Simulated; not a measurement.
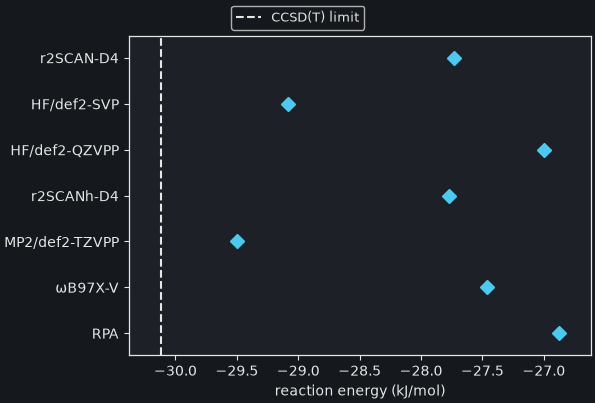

Electronic reaction energy of CH₄AlFSe (C[Se][AlH][F]) + GeH₂BrF ([F][GeH2][Br]) → CH₅FGeSe (C[Se][GeH2][F]) + AlHBrF ([F][AlH][Br]) (SMILES in brackets) at several levels (functionals in def2-TZVPP unless a basis is named), isolated molecules at PBE0-D4 triple-zeta geometries, minima by their frequencies, no zero-point or thermal terms. The line is frozen-core CCSD(T) at the basis limit (MP2 extrapolated from triple and quadruple zeta, plus CCSD(T) less MP2 in a smaller set). RPA holds a correlation term that converges slowly with the basis, so part of the distance to the limit is basis error. The distance of HF/def2-SVP and MP2/def2-TZVPP to the limit includes basis error.

### What do zero-point energy and temperature add?

Zero-point change −0.5 kJ/mol; at 298.15 K and 1 bar the CCSD(T) limit plus thermal terms gives an enthalpy of reaction of −30.4 and a free energy of −30.8 kJ/mol (harmonic PBE0-D4 modes, ideal gas).

### Give the values.

| level | kJ/mol | less CCSD(T) limit |
| --- | --- | --- |
| r2SCAN-D4 | −27.7 | 2.4 |
| HF/def2-SVP | −29.1 | 1.0 |
| HF/def2-QZVPP | −27.0 | 3.1 |
| r2SCANh-D4 | −27.8 | 2.3 |
| MP2/def2-TZVPP | −29.5 | 0.6 |
| ωB97X-V | −27.5 | 2.7 |
| RPA | −26.9 | 3.2 |
| CCSD(T) limit | −30.1 | 0.0 |

Known limits of this run: no scalar relativity up to krypton; outer-core shells are correlated without core-valence functions, which makes the correlated values less sure; one conformer of each flexible molecule.
